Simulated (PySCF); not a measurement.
# C₂H₁₀Al₂S₂: what the fields show

Input

```
{"job": {"kind": "nmr", "xc": "PBE0", "basis": {"default": "pcSseg-1", "Al": "pcSseg-2"}}, "charge": 0, "multiplicity": 1}
Al    -0.497954    -1.092479     1.083436
H     -0.171983    -0.856617     2.620647
H     -1.197846    -2.369874     0.447662
S     -1.609110     0.857116     0.332801
C     -1.142683     2.088714     1.601007
Al     0.184131     1.025643    -1.200511
H      0.861541     2.438217    -0.932093
H     -0.287678     0.463701    -2.610823
S      1.453842    -0.709769    -0.205950
C      1.388991    -2.026350    -1.470742
H     -2.010147     2.234850     2.257092
H     -0.288450     1.744548     2.198878
H     -0.891287     3.032819     1.101654
H      0.366064    -2.178072    -1.837619
H      2.043471    -1.734430    -2.301856
H      1.764739    -2.951968    -1.017173
```

Command:

```sh
OMP_NUM_THREADS=1 python probes_run.py task.json out
```

Geometry: PBE0-D3(BJ)/def2-SVP.

Theory: PySCF 2.14.0, PBE0/pcSseg-1 Al:pcSseg-2, SCF density, gas phase, non-relativistic.

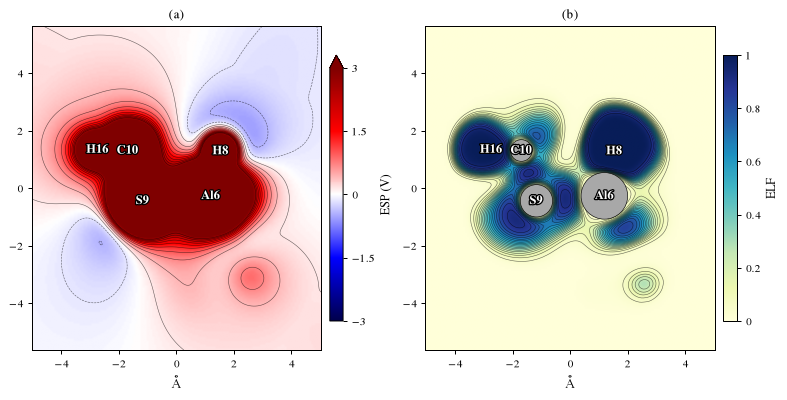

Figure 1. (a) electrostatic potential; (b) ELF on the plane of atoms H8, Al6 and S9. Grey discs cover the atomic cores in the ELF map.

**Read the bonding off the picture.**

The section cuts through Al, H, S and C sites.
C–S (1.83 Å): the ELF peaks at about 0.90 between the atoms: localised, covalent bonding.
Al–S (2.37 Å): the ELF peaks at about 0.95 between the atoms; a shared but strongly polarised pair.
C–H (1.10 Å): the ELF climbs to about 1 towards the hydrogen, as it does in any bond to H; an ordinary covalent bond to hydrogen.
Al–H (1.59 Å): the ELF climbs to about 1 towards the hydrogen.
The ELF also peaks beside S9, away from the bonds: lone-pair regions.
In this plane, outside the dense part of the molecule, the potential is most negative (−0.6 V) near H8.

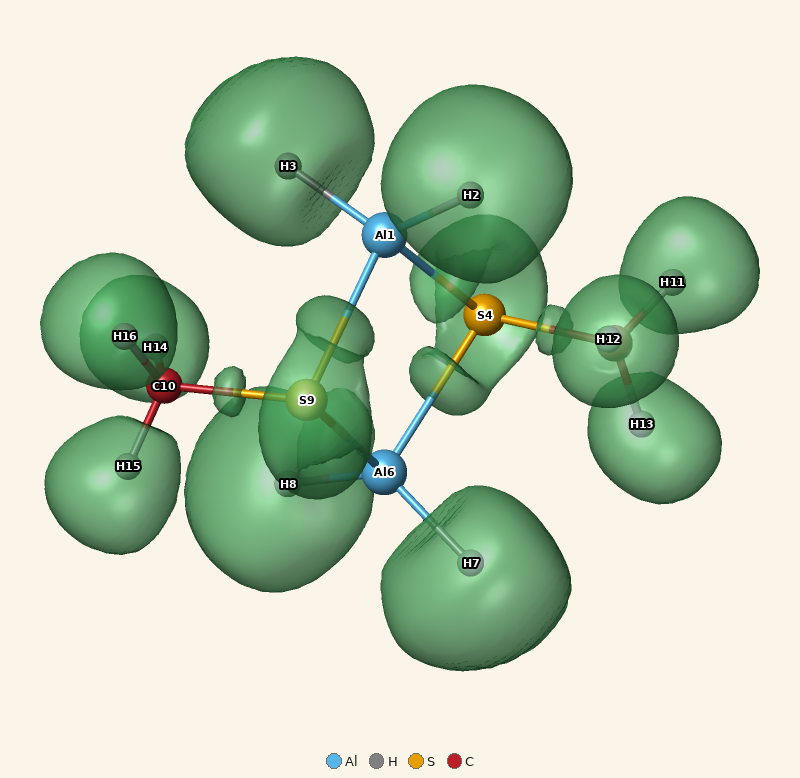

Figure 2. Isosurface of the ELF at 0.85 (green), seen at a tilt. Only the valence region is drawn (cores and ρ < 0.01 e/Å³ removed).

**Identify the bonds, lone pairs and shells in this picture.**

The surface consists of two regions between bonded C–S atoms (shared pairs), ten regions around hydrogen nuclei and two regions on S in which the atom's valence shell and bonds are merged.

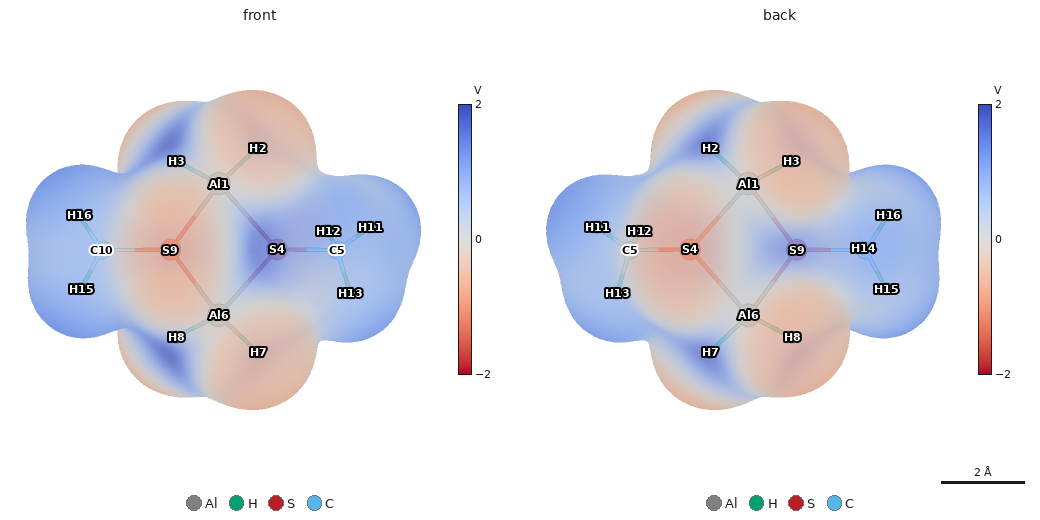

Figure 3. The electrostatic potential painted on the density surface at 0.002 e/bohr³, seen from the front and from behind; the colour scale runs from red (negative) to blue (positive).

**Where is the surface potential most negative and most positive?**

The most negative region (about −0.7 V) lies over S4 and S9, the most positive (about +1.5 V) over Al1 and Al6.

Time and hardware: the PBE0/pcSseg-1 Al:pcSseg-2 NMR shielding run behind this (16 atoms in its input) took 51 s on one thread of Arm Neoverse V1, with a peak memory of 1.4 GiB. The host was shared, so the time is rough.
